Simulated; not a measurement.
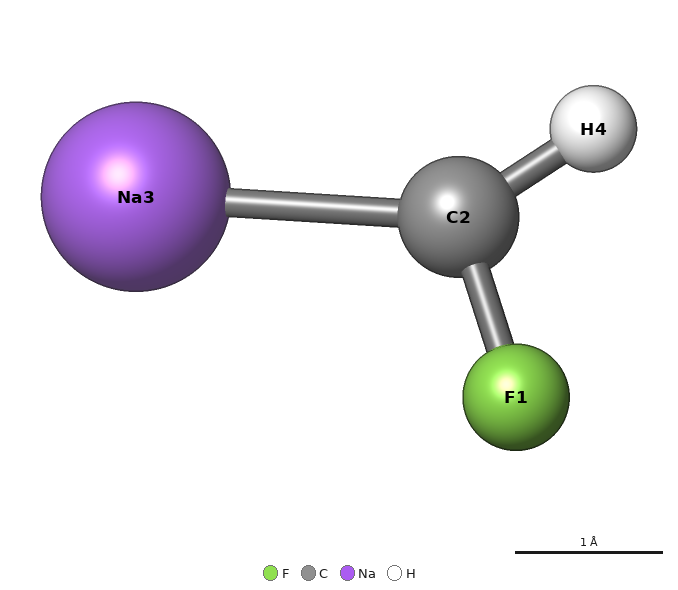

The view is orthographic, and the bar gives the scale. Charge 0, doublet. Computed geometry: PBE0-D4/def2-TZVP optimisation. No frequency run is at hand to confirm it as a minimum.

Reconstruct the coordinates (Å) as seen: x to the right, y up, z towards the viewer, origin at the mean of the atomic positions.

```xyz
4
CHFNa
F    0.62  -1.11   0.51
C    0.22   0.12  -0.01
Na  -1.98   0.26  -0.45
H    1.15   0.73  -0.05
```

The PBE0-D4/def2-TZVP relaxation behind this (4 atoms in its input) took 22 s of wall time on 2 threads of Arm Neoverse V2. The host was shared, and the program was a development build.
